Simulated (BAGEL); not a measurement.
# C2H6BN− (SMILES [BH2-]/C=N/C): ROHF/6-31G(d) (density fitting with qzvpp-jkfit, spherical functions)

Aim: the vertical doublet–quartet gap of C2H6BN− at ROHF/6-31G* (density fitting with qzvpp-jkfit, spherical functions), from 2 runs. 

Program for the calculation: BAGEL 1.2.2.

2 further runs of the same task are left out: 2 set aside as unsound or not needed.

## 1. The structure to begin with

C2H6BN− has 10 atoms, charge -1, and is taken as a doublet. As SMILES, `[BH2-]/C=N/C`. The shape is that of a GFN2-xTB optimisation.

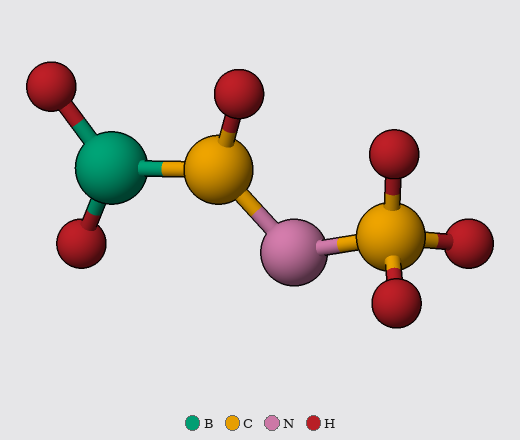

Viewed from a chosen angle; boron teal, carbon amber, nitrogen pink, hydrogen red.

## 2. A single-point energy at ROHF/6-31G(d) (density fitting with qzvpp-jkfit, spherical functions)

job.json

```json
{ "bagel": [

{
  "title": "molecule",
  "basis": "6-31gs.json",
  "df_basis": "qzvpp-jkfit",
  "angstrom": true,
  "geometry": [
    { "atom": "B", "xyz": [   -1.110940,    1.441700,   -1.010710 ] },
    { "atom": "C", "xyz": [   -0.133440,    0.497140,   -0.400790 ] },
    { "atom": "N", "xyz": [   -0.393290,   -0.464890,    0.484350 ] },
    { "atom": "C", "xyz": [    0.693430,   -1.257720,    0.939720 ] },
    { "atom": "H", "xyz": [   -0.724540,    2.264310,   -1.802040 ] },
    { "atom": "H", "xyz": [   -2.278480,    1.434020,   -0.759770 ] },
    { "atom": "H", "xyz": [    0.944310,    0.589060,   -0.706910 ] },
    { "atom": "H", "xyz": [    0.516500,   -2.329220,    0.724970 ] },
    { "atom": "H", "xyz": [    0.804860,   -1.180600,    2.038650 ] },
    { "atom": "H", "xyz": [    1.681590,   -0.993810,    0.492530 ] }
  ]
},
{
  "title": "rohf",
  "charge": -1,
  "nopen": 1
},
{
  "title": "print",
  "file": "orbitals.molden",
  "orbitals": true
}

]}
```

The basis set 6-31G* is read from a file made from the Basis Set Exchange's data (not shown).

The run is started by

```bash
$ BAGEL_NUM_THREADS=1 BAGEL job.json > job.out
```

Log:

```text
* using 1 threads per process

  ===============================================================
  ===============================================================

  *** Geometry ***

  { "atom" : "B", "xyz" : [     -2.099372,      2.724418,     -1.909965 ] },
  { "atom" : "C", "xyz" : [     -0.252165,      0.939458,     -0.757383 ] },
  { "atom" : "N", "xyz" : [     -0.743210,     -0.878515,      0.915289 ] },
  { "atom" : "C", "xyz" : [      1.310393,     -2.376746,      1.775813 ] },
  { "atom" : "H", "xyz" : [     -1.369182,      4.278926,     -3.405362 ] },
  { "atom" : "H", "xyz" : [     -4.305703,      2.709905,     -1.435757 ] },
  { "atom" : "H", "xyz" : [      1.784487,      1.113162,     -1.335866 ] },
  { "atom" : "H", "xyz" : [      0.976044,     -4.401588,      1.369995 ] },
  { "atom" : "H", "xyz" : [      1.520965,     -2.231011,      3.852490 ] },
  { "atom" : "H", "xyz" : [      3.177745,     -1.878029,      0.930747 ] },

  Number of auxiliary basis functions:      410

  Since a DF basis is specified, we compute 2- and 3-index integrals:
    o Being stored without compression. Storage requirement is 0.015 GB

  Number of basis functions:       68
  Number of electrons      :       30

    * METHOD: MOLECULE                             0.14

  *** Open-shell HF ***

  === Nuclear Repulsion ===
   102.1864581488

      * DIIS with orbital gradients will be used.

  === ROHF iteration (6-31gs.json) ===
      0       -158.06743569          0.04456408           0.06
      1       -158.21108823          0.02653402           0.06
      2       -158.24614721          0.01847312           0.06
      3       -158.27608667          0.00178348           0.06
      4       -158.27649111          0.00072613           0.06
      5       -158.27658218          0.00023156           0.06
      6       -158.27662271          0.00019151           0.06
      7       -158.27665228          0.00015480           0.06
      8       -158.27669903          0.00009617           0.06
      9       -158.27670897          0.00006649           0.06
     10       -158.27671524          0.00002609           0.06
     11       -158.27671687          0.00000893           0.06
     12       -158.27671666          0.00000371           0.06
     13       -158.27671675          0.00000206           0.06
     14       -158.27671670          0.00000072           0.06
     15       -158.27671673          0.00000034           0.06
     16       -158.27671673          0.00000016           0.06
     17       -158.27671673          0.00000009           0.06
     18       -158.27671673          0.00000005           0.06
     19       -158.27671674          0.00000002           0.06
     20       -158.27671674          0.00000001           0.06
    * SCF iteration converged.

    * S^2 (ROHF) is 0.7500

    * Permanent dipole moment:
           (   -1.440233,     1.180770,    -0.716061) a.u.

    * METHOD: ROHF                                 1.39

    * METHOD: PRINT                                0.01

  ===============================================================
```

Wall time 1.7 s (1 thread of Arm Neoverse V2, shared host); peak memory 0.084 GiB.

## 3. The quartet, same level

calc.json

```json
{ "bagel": [

{
  "title": "molecule",
  "basis": "6-31gs.json",
  "df_basis": "qzvpp-jkfit",
  "angstrom": true,
  "geometry": [
    { "atom": "B", "xyz": [      -1.110940,       1.441700,      -1.010710 ] },
    { "atom": "C", "xyz": [      -0.133440,       0.497140,      -0.400790 ] },
    { "atom": "N", "xyz": [      -0.393290,      -0.464890,       0.484350 ] },
    { "atom": "C", "xyz": [       0.693430,      -1.257720,       0.939720 ] },
    { "atom": "H", "xyz": [      -0.724540,       2.264310,      -1.802040 ] },
    { "atom": "H", "xyz": [      -2.278480,       1.434020,      -0.759770 ] },
    { "atom": "H", "xyz": [       0.944310,       0.589060,      -0.706910 ] },
    { "atom": "H", "xyz": [       0.516500,      -2.329220,       0.724970 ] },
    { "atom": "H", "xyz": [       0.804860,      -1.180600,       2.038650 ] },
    { "atom": "H", "xyz": [       1.681590,      -0.993810,       0.492530 ] }
  ]
},

{ "title": "rohf", "charge": -1, "nopen": 3 },

{ "title": "print", "file": "orbitals.molden", "orbitals": true }

]}
```

The basis set 6-31G* is read from a file made from the Basis Set Exchange's data (not shown).

The run is started by

```bash
$ BAGEL_NUM_THREADS=1 BAGEL calc.json > calc.out
```

Log:

```text
* using 1 threads per process

  ===============================================================
  ===============================================================

  *** Geometry ***

  { "atom" : "B", "xyz" : [     -2.099372,      2.724418,     -1.909965 ] },
  { "atom" : "C", "xyz" : [     -0.252165,      0.939458,     -0.757383 ] },
  { "atom" : "N", "xyz" : [     -0.743210,     -0.878515,      0.915289 ] },
  { "atom" : "C", "xyz" : [      1.310393,     -2.376746,      1.775813 ] },
  { "atom" : "H", "xyz" : [     -1.369182,      4.278926,     -3.405362 ] },
  { "atom" : "H", "xyz" : [     -4.305703,      2.709905,     -1.435757 ] },
  { "atom" : "H", "xyz" : [      1.784487,      1.113162,     -1.335866 ] },
  { "atom" : "H", "xyz" : [      0.976044,     -4.401588,      1.369995 ] },
  { "atom" : "H", "xyz" : [      1.520965,     -2.231011,      3.852490 ] },
  { "atom" : "H", "xyz" : [      3.177745,     -1.878029,      0.930747 ] },

  Number of auxiliary basis functions:      410

  Since a DF basis is specified, we compute 2- and 3-index integrals:
    o Being stored without compression. Storage requirement is 0.015 GB

  Number of basis functions:       68
  Number of electrons      :       30

    * METHOD: MOLECULE                             0.14

  *** Open-shell HF ***

  === Nuclear Repulsion ===
   102.1864581488

      * DIIS with orbital gradients will be used.

  === ROHF iteration (6-31gs.json) ===
      0       -157.83515188          0.04007269           0.06
      1       -157.99516361          0.02035990           0.06
      2       -158.03188340          0.01211263           0.06
      3       -158.05096442          0.00437201           0.06
      4       -158.05828181          0.00300538           0.06
      5       -158.06516927          0.00165022           0.06
      6       -158.06764076          0.00049350           0.06
      7       -158.06828983          0.00018511           0.06
      8       -158.06833420          0.00009438           0.06
      9       -158.06836146          0.00004826           0.06
     10       -158.06836380          0.00002344           0.06
     11       -158.06836849          0.00001038           0.06
     12       -158.06836919          0.00000876           0.06
     13       -158.06836944          0.00000888           0.06
     14       -158.06836960          0.00000879           0.06
     15       -158.06836959          0.00000878           0.06
     16       -158.06836956          0.00000888           0.06
     17       -158.06836953          0.00000830           0.06
     18       -158.06836936          0.00000823           0.06
     19       -158.06836939          0.00000815           0.06
     20       -158.06836910          0.00000749           0.06
     21       -158.06836888          0.00000660           0.06
     22       -158.06836897          0.00000567           0.06
     23       -158.06836911          0.00000424           0.06
     24       -158.06836912          0.00000276           0.06
     25       -158.06836884          0.00000198           0.06
     26       -158.06836878          0.00000108           0.06
     27       -158.06836876          0.00000053           0.06
     28       -158.06836876          0.00000033           0.06
     29       -158.06836877          0.00000013           0.06
     30       -158.06836878          0.00000008           0.06
     31       -158.06836879          0.00000003           0.06
     32       -158.06836880          0.00000002           0.06
     33       -158.06836880          0.00000002           0.06
     34       -158.06836880          0.00000001           0.06
     35       -158.06836880          0.00000001           0.06
     36       -158.06836880          0.00000001           0.06
    * SCF iteration converged.

    * S^2 (ROHF) is 3.7500

    * Permanent dipole moment:
           (   -2.103141,     2.704844,    -1.891339) a.u.

    * METHOD: ROHF                                 2.36

    * METHOD: PRINT                                0.01

  ===============================================================
```

Run time: 2.7 s. Hardware: 1 thread of Arm Neoverse V2, shared host; peak memory 0.083 GiB.

## 4. Results

At ROHF/6-31G* (density fitting with qzvpp-jkfit, spherical functions):

```
                                        quantity          value
                           doublet: total energy  -158.27672 Eh
                                   doublet: ⟨S²⟩          0.750
                           quartet: total energy  -158.06837 Eh
                                   quartet: ⟨S²⟩          3.750
vertical energy of the quartet above the doublet       5.669 eV
```

**Reading.** At this shape the quartet lies 5.67 eV (131 kcal/mol) above the doublet. For an anion a state so high probably lies above electron detachment.
